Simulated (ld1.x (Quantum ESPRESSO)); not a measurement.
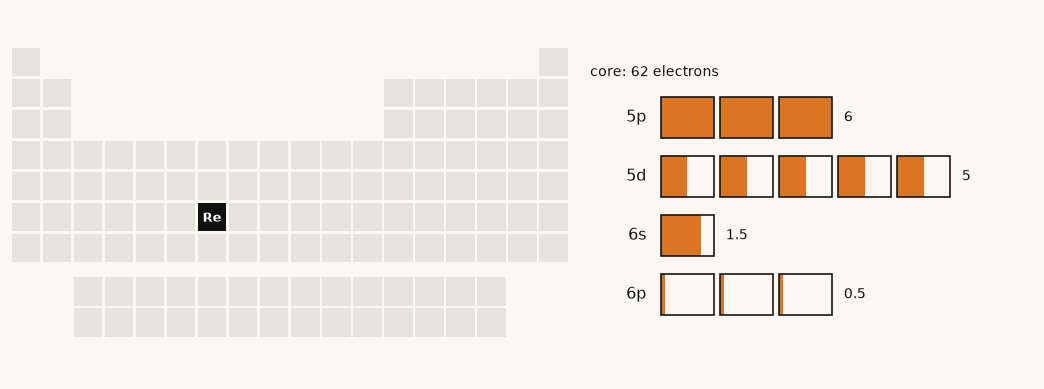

Fig. 1: Left, the place of rhenium in the periodic table; right, the valence shells of the reference configuration: a box for each of the 2l + 1 orbitals, shaded by the share of the shell that is filled, with the electron count at the right. The shells are those of the unaltered input.

## Pseudopotential generation for Re

System: rhenium (Re, Z = 75), core [Kr] 4d10 4f14 5s2, reference valence 5p6 5d5 6s1.5 6p0.5, valence charge 13. (This line and the method describe the unaltered input from which the odd one was made.)
Method: TM potential, LDA (PZ), fully relativistic, made with ld1.x (Quantum ESPRESSO) 7.5.

**Input file**
```
 &input
   title='Re', zed=75., rel=2, dft='PZ', iswitch=3,
   config='[Xe] 4f14 5d5 6s1.5 6p0.5', rel_dist='average',
   nld=5, rlderiv=2.40, eminld=-6.0, emaxld=5.0, deld=0.02
 /
 &inputp
   pseudotype=2, tm=.true., lloc=-1, rcloc=1.95,
   nlcc=.false.,
   file_pseudopw='Re.UPF', file_wfcaegen='ae.wfc', file_wfcncgen='nc.wfc', file_beta='beta', file_chi='chi'
 /
3
6S  1  0   1.50   0.00  2.20  2.20  0.0
5P  2  1   6.00   0.00  2.05  2.05  0.0
5D  3  2   5.00   0.30  1.90  1.90  0.0
 &test
   configts(1)='5p6 5d5 6s1.5 6p0.5'
 /
```

Launched with:
```bash
ld1.x < Re.in > Re.out
```

**Log**
```
     Program LD1 v.7.5

 %%%%%%%%%%%%%%%%%%%%%%%%%%%%%%%%%%%%%%%%%%%%%%%%%%%%%%%%%%%%%%%%%%%%%%%%%%%%%%
     Error in routine ld1_readin (1):
     unbound states must be empty
 %%%%%%%%%%%%%%%%%%%%%%%%%%%%%%%%%%%%%%%%%%%%%%%%%%%%%%%%%%%%%%%%%%%%%%%%%%%%%%

     stopping ...
```

**Outcome**

| quantity | value |
| --- | --- |
| outcome | refused by the program |
| hardware | 1 CPU thread, shared host |

**Diagnosis**

One thing in this input was made wrong on purpose: an energy typed for the occupied state 5D. The generator stopped with the message “ld1_readin: unbound states must be empty”.

Time and hardware: the run behind this lasted 0.56 s of wall time on one thread (processor not recorded).
